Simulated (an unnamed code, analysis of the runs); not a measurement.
# Scatterers in a linear Ag chain, part 5 of 6

Wanted: T(E), conductance and thermopower of the chain with each of a few defects.

unnamed code; DFT LDA, plane waves, PAW; relaxation of a chain's period (the session's first sound run).

So far, transmission at the energy nearest the Fermi level, one spin: step 5 (the open system, 14 atoms, defect SS set into the chain) 0.466; step 8 (the open system, 14 atoms, defect CO placed at the side, bridge site) 0.218.

### 9. Conductance and thermopower from T(E), 14 atoms (run 2)

This step: Landauer integrals over the computed T(E), interpolated linearly between its energies (analysis of the runs above).

Numbers from this step:

| Item | Value |
| --- | --- |
| conductance at 300 K, interpolated from T(E) | 0.2177 G₀ |
| thermopower at 300 K | -0.7879 μV/K |
| Lorenz number over L0 | 0.9947 |

T(E) held rigid; rough near sharp steps of T(E). The conductance at 300 K by shift of the leads' level:

| shift of the leads' level (eV) | conductance at 300 K (G₀) |
| --- | --- |
| -1.25 | 0.00468 |
| -1.00 | 0.160 |
| -0.75 | 0.178 |
| -0.50 | 0.175 |
| -0.25 | 0.199 |
| 0.00 | 0.218 |
| 0.25 | 0.224 |
| 0.50 | 0.277 |
| 0.75 | 0.463 |
| 1.00 | 0.838 |
| 1.25 | 0.952 |
| 1.50 | 0.756 |

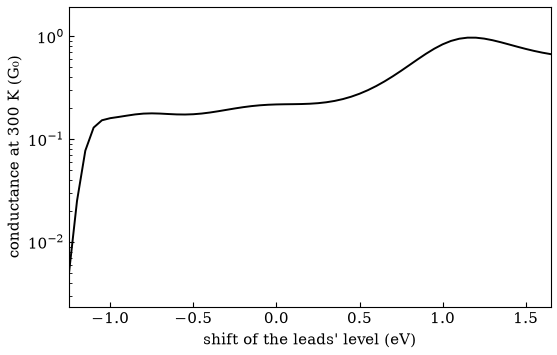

Conductance at 300 K against shift of the leads' level.

T(E) held rigid; rough near sharp steps of T(E). Table of thermopower at 300 K by shift of the leads' level:

| shift of the leads' level (eV) | thermopower at 300 K (μV/K) |
| --- | --- |
| -1.2 | -209 |
| -1.0 | -5.50 |
| -0.8 | -1.73 |
| -0.6 | 0.812 |
| -0.4 | -3.82 |
| -0.2 | -3.83 |
| 0.0 | -0.788 |
| 0.2 | -1.40 |
| 0.4 | -7.00 |
| 0.6 | -14.5 |
| 0.8 | -18.9 |
| 1.0 | -12.6 |
| 1.2 | 1.56 |
| 1.4 | 7.40 |
| 1.6 | 5.30 |

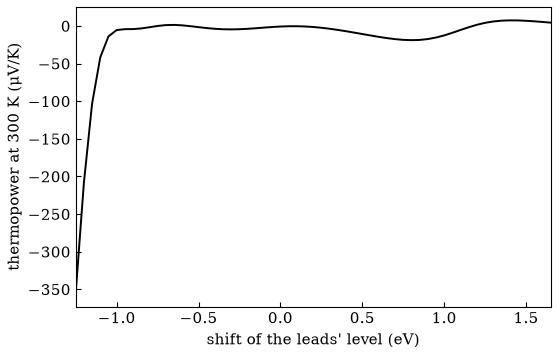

Thermopower at 300 K against shift of the leads' level.

The two levels move by half the bias each and T(E) is held rigid. The current from the zero-bias T(E) by bias:

| bias (V) | current from the zero-bias T(E) (μA) |
| --- | --- |
| 0.000 | 0 |
| 0.100 | 1.69 |
| 0.200 | 3.37 |
| 0.300 | 5.04 |
| 0.400 | 6.69 |
| 0.500 | 8.34 |
| 0.600 | 9.97 |
| 0.700 | 11.6 |
| 0.800 | 13.2 |
| 0.900 | 14.9 |
| 1.000 | 16.6 |
| 1.100 | 18.4 |
| 1.200 | 20.3 |
| 1.300 | 22.3 |
| 1.400 | 24.5 |
| 1.500 | 26.9 |
| 1.600 | 29.5 |
| 1.700 | 32.3 |
| 1.800 | 35.5 |
| 1.900 | 38.9 |
| 2.000 | 42.6 |

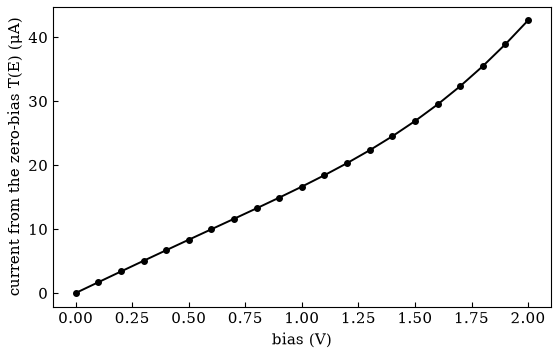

Current from the zero-bias T(E) against bias.

The thermopower is -0.788 μV/K. The Lorenz ratio is 0.99, where the Wiedemann-Franz law gives 1. Moving the level by up to 0.1 eV either way gives -2.2 to -0.39 μV/K.

### 10. Relaxing the junction, 12 atoms, spin none, defect one Ag replaced by K

This step: DFT LDA, plane waves, PAW; relaxation of a junction in a chain, ends held (unnamed code).

System of this step: linear Ag chain, one Ag replaced by K. The cell holds 12 atoms: 11 Ag and 1 K. Cell: a = 7.500 Å, b = 7.500 Å, c = 31.572 Å, α = 90.0°, β = 90.0°, γ = 90.0°. Regions: held atoms, 7 atoms (7 Ag); free atoms, 5 atoms (4 Ag and 1 K). Vacuum lies along a and b. The structure's axis is c.

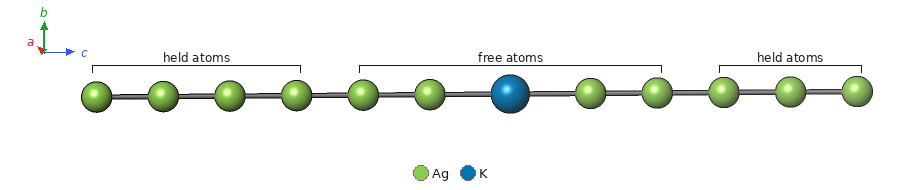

The cell of this step (silver green, potassium blue).

5 atoms at the defect are free to relax, while 7 stay where the perfect chain has them, so that the ends still repeat as a lead.

The input, input.yaml:

```yaml
crystal:
  lattice:
    - [7.5, 0.0, 0.0]
    - [0.0, 7.5, 0.0]
    - [0.0, 0.0, 31.5724161237]
  atoms:
    - { symbol: Ag, position: [0.5, 0.5, 0.0] }
    - { symbol: Ag, position: [0.5, 0.5, 0.080577763] }
    - { symbol: Ag, position: [0.5, 0.5, 0.161155527] }
    - { symbol: Ag, position: [0.5, 0.5, 0.24173329] }
    - { symbol: Ag, position: [0.5, 0.5, 0.322311054] }
    - { symbol: Ag, position: [0.5, 0.5, 0.402888817] }
    - { symbol: K, position: [0.5, 0.5, 0.5] }
    - { symbol: Ag, position: [0.5, 0.5, 0.597111183] }
    - { symbol: Ag, position: [0.5, 0.5, 0.677688946] }
    - { symbol: Ag, position: [0.5, 0.5, 0.75826671] }
    - { symbol: Ag, position: [0.5, 0.5, 0.838844473] }
    - { symbol: Ag, position: [0.5, 0.5, 0.919422237] }
kpoints:
  mp_grid: { grid: [1, 1, 2] }
scf:
  occupations: { method: fermi_dirac, width: 0.05 }
hamiltonian:
  xc: lda
relax:
  constraints: [{ sites: [0, 1, 2, 3, 9, 10, 11] }]
  f_tol: 0.03
  max_steps: 40
```

Started as:

```console
$ dft run input.yaml --threads 4 --pin off --max-ram 8192MiB --backend cpu --events-out ev --progress --plain --runs-dir out
```

Numbers of over 12 decimals in the logs are rounded to 6 here.

What it wrote:

```text
[...]
Crystal: 12 atoms, lattice volume = 1775.948 Å³
Basis set: ecut = 420 eV, 34681 PW (Γ)
Bands: 131, of which v1, the nominal top of the filled ones, is band 109 counted from 1 (108 counted from 0)
Symmetry: 16 space group operations
[...]
k-points: 2
[...]
SCF iter   1: F=—  HF=-83514.046124 eV  |F-HF|=—  |Δ(HF+E_count)|=         —  Δρ=3.04e-3  dr2=3.20e-1  ethr=1.77e-3  ⟨swp⟩=7.5  Hψ=1103  notcnv=0  defer=10
[...]
SCF iter   6: F=-83514.004406 eV  HF=-83514.004408 eV  |F-HF|=2.12e-6  |Δ(HF+E_count)|=   1.24e-5  Δρ=1.60e-5  dr2=7.01e-6  ethr=1.03e-8  ⟨swp⟩=2.5  Hψ=848  notcnv=0
SCF 1 converged in 6 iterations: F = -83514.004406 eV  dr2 = 7.01e-6
[...]
relax step   1: F+E_penalty+E_count = -83514.00440603 eV  Δ(F+E_penalty+E_count) = +0.000e0 eV  max|allowed force component| = 8.060e-2 eV/Å  Δτ_max = 0.0000 Å  (6 SCF iters, dr2 threshold 2.25e-5 eV, accepted)
[...]
SCF iter   6: F=-83514.006754 eV  HF=-83514.006754 eV  |F-HF|=2.42e-9  |Δ(HF+E_count)|=   8.29e-8  Δρ=8.36e-7  dr2=1.73e-8  ethr=4.59e-11  ⟨swp⟩=4.0  Hψ=829  notcnv=0
SCF 2 converged in 6 iterations: F = -83514.006754 eV  dr2 = 1.73e-8
relax step   2: F+E_penalty+E_count = -83514.00675443 eV  Δ(F+E_penalty+E_count) = -2.348e-3 eV  max|allowed force component| = 3.660e-2 eV/Å  Δτ_max = 0.0155 Å  (6 SCF iters, accepted)
SCF iter   1: F=—  HF=-83514.007787 eV  |F-HF|=—  |Δ(HF+E_count)|=         —  Δρ=8.66e-5  dr2=1.72e-4  ethr=4.06e-7  ⟨swp⟩=5.0  Hψ=681  notcnv=0  defer=26
[...]
SCF iter   5: F=-83514.007011 eV  HF=-83514.007011 eV  |F-HF|=7.25e-8  |Δ(HF+E_count)|=   5.29e-7  Δρ=2.16e-6  dr2=9.19e-8  ethr=4.59e-11  ⟨swp⟩=3.0  Hψ=972  notcnv=0
SCF 3 converged in 5 iterations: F = -83514.007011 eV  dr2 = 9.19e-8
relax step   3: F+E_penalty+E_count = -83514.00701051 eV  Δ(F+E_penalty+E_count) = -2.561e-4 eV  max|allowed force component| = 4.780e-3 eV/Å  Δτ_max = 0.0074 Å  (5 SCF iters, accepted)
SCF converged after 5 iterations
Free energy (F): -83514.007011 eV
[...]
Internal energy: -83513.977742 eV  (E = F + TS)
E sigma→0 (E₀):  -83513.992376 eV
Entropy (-TS):   -0.029268 eV (-2.439 meV/atom)
Fermi energy:    -2.625666 eV
[...]
--- Forces (eV/Å), atoms counted from 1 ---
  atom   1  Ag     0.00000000     0.00000000     0.00000000
  atom   2  Ag     0.00000000    -0.00000000    -0.00208334
  atom   3  Ag     0.00000000     0.00000000     0.00980592
  atom   4  Ag    -0.00000000     0.00000000     0.08401926
  atom   5  Ag     0.00000000     0.00000000    -0.00432319
  atom   6  Ag    -0.00000000     0.00000000     0.00477999
  atom   7  K     -0.00000000    -0.00000000     0.00000000
  atom   8  Ag    -0.00000000     0.00000000    -0.00477999
  atom   9  Ag     0.00000000    -0.00000000     0.00432319
  atom  10  Ag    -0.00000000     0.00000000    -0.08401926
  atom  11  Ag     0.00000000    -0.00000000    -0.00980592
  atom  12  Ag     0.00000000     0.00000000     0.00208334
  max |Σ_I F_I| component: 4.34e-19 eV/Å
--- Relaxed structure (3 steps of the walk, 3 accepted, 0 SCFs on fresh bases) ---
  F+E_penalty+E_count = -83514.00701051 eV   max|allowed force component| = 4.780e-3 eV/Å
  atoms:
    - { symbol: Ag, position: [0.5, 0.5, 0.0] }
    - { symbol: Ag, position: [0.5, 0.5, 0.080577763] }
    - { symbol: Ag, position: [0.5, 0.5, 0.161156] }
    - { symbol: Ag, position: [0.5, 0.5, 0.24173329] }
    - { symbol: Ag, position: [0.5, 0.5, 0.322907] }
    - { symbol: Ag, position: [0.5, 0.5, 0.403588] }
    - { symbol: K, position: [0.5, 0.5, 0.5] }
    - { symbol: Ag, position: [0.5, 0.5, 0.596412] }
    - { symbol: Ag, position: [0.5, 0.5, 0.677093] }
    - { symbol: Ag, position: [0.5, 0.5, 0.75826671] }
    - { symbol: Ag, position: [0.5, 0.5, 0.838844] }
    - { symbol: Ag, position: [0.5, 0.5, 0.919422237] }
```

Run time: 17 s. Hardware: 4 threads of Arm Neoverse V2, shared host; peak memory 2 GiB.

Relaxation path:

| step | energy less that of the first step (eV) | largest force component (eV/Å) |
| --- | --- | --- |
| 1 | 0.0000 | 0.0806 |
| 2 | -0.0023 | 0.0366 |
| 3 | -0.0026 | 0.0048 |

The run keeps the 16 symmetry operations that it works with, so distortions that break them were not tested.

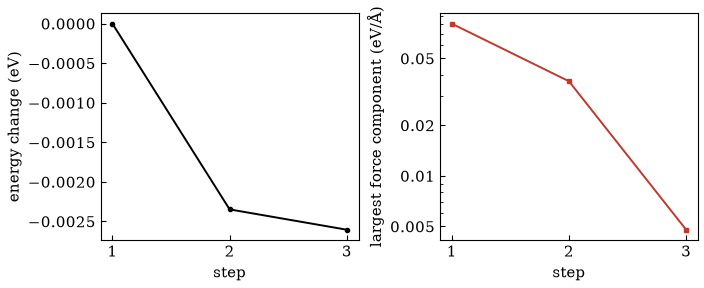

Energy and largest force along the relaxation.

The atoms that moved most (Å):

| atom | dx | dy | dz | length |
| --- | --- | --- | --- | --- |
| Ag8 | 0.000 | 0.000 | -0.022 | 0.022 |
| Ag6 | 0.000 | 0.000 | 0.022 | 0.022 |
| Ag9 | 0.000 | 0.000 | -0.019 | 0.019 |
| Ag5 | 0.000 | 0.000 | 0.019 | 0.019 |

Numbers from this step:

```yaml
energy_at_zero_smearing: -83513.9924 eV
```

The largest force component on a free atom ends at 0.005 eV/Å, under the limit of 0.03. K ends nearest to Ag at 3.04 Å and Ag at 3.04 Å.

### 11. The open system, 12 atoms, defect one Ag replaced by K

This step: DFT LDA, plane waves, PAW; transmission of a junction in a chain (unnamed code).

The transmission is computed for this geometry in the same way.

The input, input.yaml:

```yaml
crystal:
  lattice:
    - [7.5, 0.0, 0.0]
    - [0.0, 7.5, 0.0]
    - [0.0, 0.0, 31.5724161237]
  atoms:
    - { symbol: Ag, position: [0.5, 0.5, 0.0] }
    - { symbol: Ag, position: [0.5, 0.5, 0.080577763] }
    - { symbol: Ag, position: [0.5, 0.5, 0.161155527] }
    - { symbol: Ag, position: [0.5, 0.5, 0.24173329] }
    - { symbol: Ag, position: [0.5, 0.5, 0.3229074436] }
    - { symbol: Ag, position: [0.5, 0.5, 0.4035880529] }
    - { symbol: K, position: [0.5, 0.5, 0.5] }
    - { symbol: Ag, position: [0.5, 0.5, 0.5964119471] }
    - { symbol: Ag, position: [0.5, 0.5, 0.6770925564] }
    - { symbol: Ag, position: [0.5, 0.5, 0.75826671] }
    - { symbol: Ag, position: [0.5, 0.5, 0.838844473] }
    - { symbol: Ag, position: [0.5, 0.5, 0.919422237] }
kpoints:
  mp_grid: { grid: [1, 1, 4] }
scf:
  occupations: { method: fermi_dirac, width: 0.05 }
hamiltonian:
  xc: lda
output:
  transmission:
    e_range: [-2, 2]
    de: 0.035
    kmesh: [1, 1]
    reduced_basis: true
    leads: [[11, 0]]
  dos: { projected: true, e_range: [-4, 3] }
  write_potential: true
  write_density: true
  volumetric_format: npy
```

What it wrote:

```text
[...]
Crystal: 12 atoms, lattice volume = 1775.948 Å³
Basis set: ecut = 420 eV, 34681 PW (Γ)
Bands: 131, of which v1, the nominal top of the filled ones, is band 109 counted from 1 (108 counted from 0)
Symmetry: 16 space group operations
[...]
k-points: 3 of 4
[...]
SCF iter   1: F=—  HF=-83514.058104 eV  |F-HF|=—  |Δ(HF+E_count)|=         —  Δρ=3.06e-3  dr2=3.34e-1  ethr=1.77e-3  ⟨swp⟩=7.0  Hψ=1650  notcnv=0  defer=15
[...]
SCF iter   8: F=-83514.015091 eV  HF=-83514.015091 eV  |F-HF|=6.00e-9  |Δ(HF+E_count)|=   3.09e-7  Δρ=1.70e-6  dr2=6.64e-8  ethr=4.59e-11  ⟨swp⟩=13.0  Hψ=1837  notcnv=0
SCF 1 converged in 8 iterations: F = -83514.015091 eV  dr2 = 6.64e-8
[...]
transmission: 40 of 240 steps passed
transmission: 80 of 240 steps passed
[...]
transmission: 240 of 240 steps passed
SCF converged after 8 iterations
Free energy (F): -83514.015091 eV
[...]
Internal energy: -83513.994320 eV  (E = F + TS)
E sigma→0 (E₀):  -83514.004705 eV
Entropy (-TS):   -0.020771 eV (-1.731 meV/atom)
Fermi energy:    -2.623614 eV
[...]
--- Band table (eV) ---
  k-point 0: bands = [... 105 lower, -3.7192, -3.4738, -3.2619, -2.7518, -2.5031, -1.6195, -1.2980, -0.0420, ... 18 higher]
  k-point 1: bands = [... 105 lower, -3.7023, -3.5046, -3.2176, -2.8362, -2.3929, -1.7870, -1.0933, -0.3686, ... 18 higher]
  k-point 2: bands = [... 105 lower, -3.6835, -3.5336, -3.1692, -2.9075, -2.2776, -1.9319, -0.8379, -0.6471, ... 18 higher]
--- Transmission ---
  basis      : 497 plane waves across, 40 finite elements along
  points     : 1, standing for a mesh of 1 x 1
[...]
filled         : 30.9 meV over the level at which it is neutral
    channels       : 1.000000e0 a spin
[...]
junction   : crystal 0 to crystal 0, 0.57 to 29.60 Å
    transmission   : 4.093568e-1 a spin
[...]
conductance    : 5.6153e13 S/m² at 300 K (5.6143e13 on every other energy)
[...]
resistance     : 1.0549e-2 Ω µm² beyond half of each lead's own
```

It took 52 s on 4 threads; peak memory 3 GiB.

Numbers from this step:

| Property | Result |
| --- | --- |
| energy at zero smearing | -83514.0047 eV |
| transmission at the energy nearest the Fermi level, one spin | 0.4094 |
| step of the lead's Hamiltonian | 93.8 meV |
| conductance of the junction | 0.4077 G₀ |

The transmission, one spin by energy, zero at the Fermi level:

| energy (eV) | transmission, one spin |
| --- | --- |
| -2.000 | 0.00175 |
| -1.790 | 3.6e-4 |
| -1.615 | 9.1e-5 |
| -1.405 | 0 |
| -1.195 | 0.0841 |
| -0.985 | 0.138 |
| -0.810 | 0.163 |
| -0.600 | 0.155 |
| -0.390 | 0.229 |
| -0.215 | 0.336 |
| -0.005 | 0.409 |
| 0.205 | 0.401 |
| 0.415 | 0.383 |
| 0.590 | 0.390 |
| 0.800 | 0.429 |
| 1.010 | 0.495 |
| 1.185 | 0.562 |
| 1.395 | 0.648 |
| 1.605 | 0.732 |
| 1.815 | 0.814 |

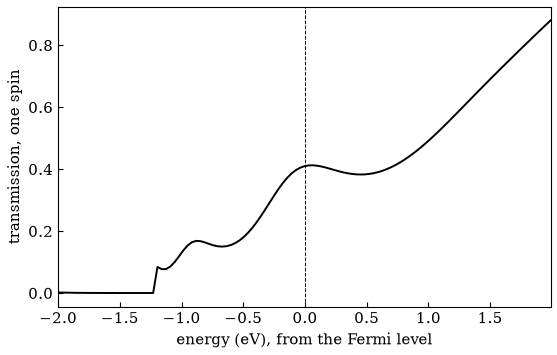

Transmission, one spin, plotted against energy.

Open channels of the lead, one spin against energy, zero at the Fermi level:

| energy (eV) | open channels of the lead, one spin |
| --- | --- |
| -2.000 | 3 |
| -1.790 | 3 |
| -1.615 | 1 |
| -1.405 | 0 |
| -1.195 | 1 |
| -0.985 | 1 |
| -0.810 | 1 |
| -0.600 | 1 |
| -0.390 | 1 |
| -0.215 | 1 |
| -0.005 | 1 |
| 0.205 | 1 |
| 0.415 | 1 |
| 0.590 | 1 |
| 0.800 | 1 |
| 1.010 | 1 |
| 1.185 | 1 |
| 1.395 | 1 |
| 1.605 | 1 |
| 1.815 | 1 |

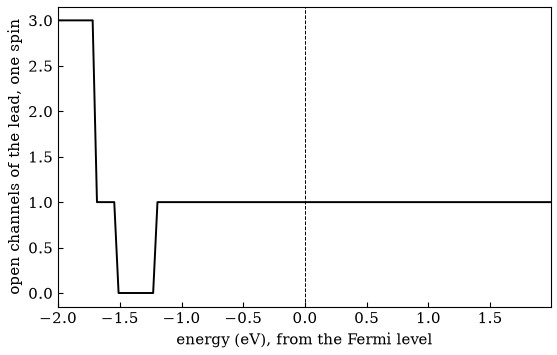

Open channels of the lead, one spin against energy.

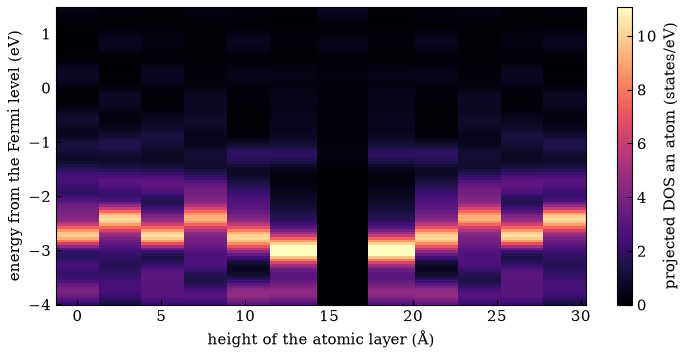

Projected DOS an atom over height of the atomic layer and energy from the Fermi level. Layers: Ag Ag Ag Ag Ag Ag K Ag Ag Ag Ag Ag (hydrogen named only where alone); broadened by a Gaussian of 0.15 eV, since few k-points sample the long cell.

The conductance is 0.408 G₀, with 1 channel a spin open in the lead. The lead's Hamiltonian steps by 93.8 meV, which the program calls too much for a lead. The largest term of the program's error estimate is 5 %.

### 12. Landauer integrals, 12 atoms

This step: Landauer integrals over the computed T(E), interpolated linearly between its energies (analysis of the runs above).

Numbers from this step:

```yaml
conductance_at_300_k_interpolated_from_t_e: 0.4075 G₀
thermopower_at_300_k: -1.964 μV/K
lorenz_number_over_l0: 0.9827
```

T(E) held rigid; rough near sharp steps of T(E). Conductance at 300 K against shift of the leads' level:

| shift of the leads' level (eV) | conductance at 300 K (G₀) |
| --- | --- |
| -1.2 | 0.0499 |
| -1.0 | 0.128 |
| -0.8 | 0.161 |
| -0.6 | 0.157 |
| -0.4 | 0.226 |
| -0.2 | 0.342 |
| 0.0 | 0.407 |
| 0.2 | 0.401 |
| 0.4 | 0.384 |
| 0.6 | 0.392 |
| 0.8 | 0.430 |
| 1.0 | 0.492 |
| 1.2 | 0.568 |
| 1.4 | 0.650 |
| 1.6 | 0.730 |

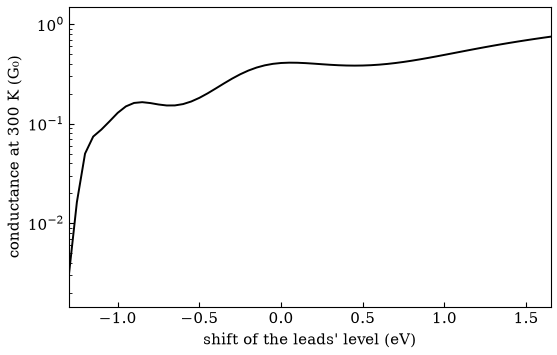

Conductance at 300 K, plotted against shift of the leads' level.

T(E) held rigid; rough near sharp steps of T(E). Thermopower at 300 K against shift of the leads' level:

| shift of the leads' level (eV) | thermopower at 300 K (μV/K) |
| --- | --- |
| -1.2 | -90.6 |
| -1.0 | -25.0 |
| -0.8 | 3.93 |
| -0.6 | -6.75 |
| -0.4 | -16.9 |
| -0.2 | -11.3 |
| 0.0 | -1.96 |
| 0.2 | 1.87 |
| 0.4 | 0.667 |
| 0.6 | -2.15 |
| 0.8 | -4.36 |
| 1.0 | -5.30 |
| 1.2 | -5.18 |
| 1.4 | -4.57 |
| 1.6 | -3.96 |

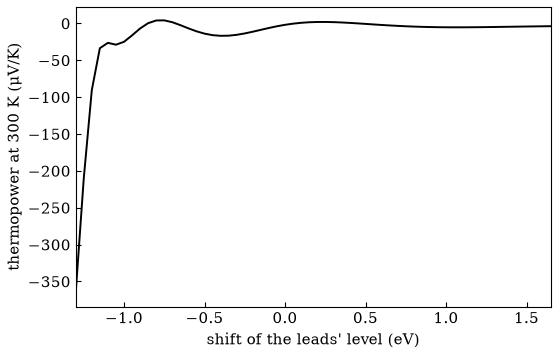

Thermopower at 300 K, plotted against shift of the leads' level.

The two levels move by half the bias each and T(E) is held rigid. Current from the zero-bias T(E) against bias:

| bias (V) | current from the zero-bias T(E) (μA) |
| --- | --- |
| 0.000 | 0 |
| 0.100 | 3.15 |
| 0.200 | 6.26 |
| 0.300 | 9.30 |
| 0.400 | 12.2 |
| 0.500 | 15.1 |
| 0.600 | 17.7 |
| 0.700 | 20.3 |
| 0.800 | 22.7 |
| 0.900 | 25.0 |
| 1.000 | 27.2 |
| 1.100 | 29.4 |
| 1.200 | 31.6 |
| 1.300 | 33.7 |
| 1.400 | 35.8 |
| 1.500 | 38.0 |
| 1.600 | 40.3 |
| 1.700 | 42.6 |
| 1.800 | 45.0 |
| 1.900 | 47.4 |
| 2.000 | 49.8 |

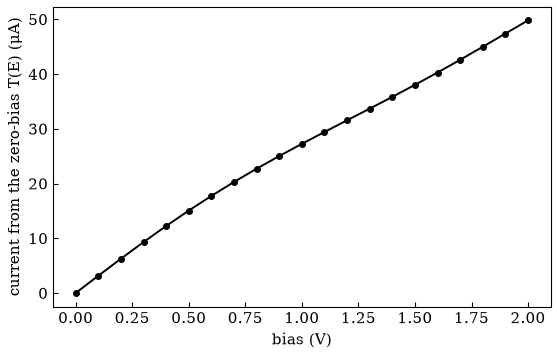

Current from the zero-bias T(E) against bias.

The thermopower is -1.96 μV/K. The Lorenz ratio is 0.98, where the Wiedemann-Franz law gives 1. Moving the level by up to 0.1 eV either way gives -6.2 to 0.77 μV/K.

(Part 5 of 6 ends here.)

[Logs are printed without paths, hosts, clocks, repeated set-up lines and the standing remarks that a program may print on its own settings, such as how far it seeks lower states.]

[Hosts, paths, dates, database ids (printed as entryN), source tags and the programs' standing remarks are cut or masked in the printed files.]
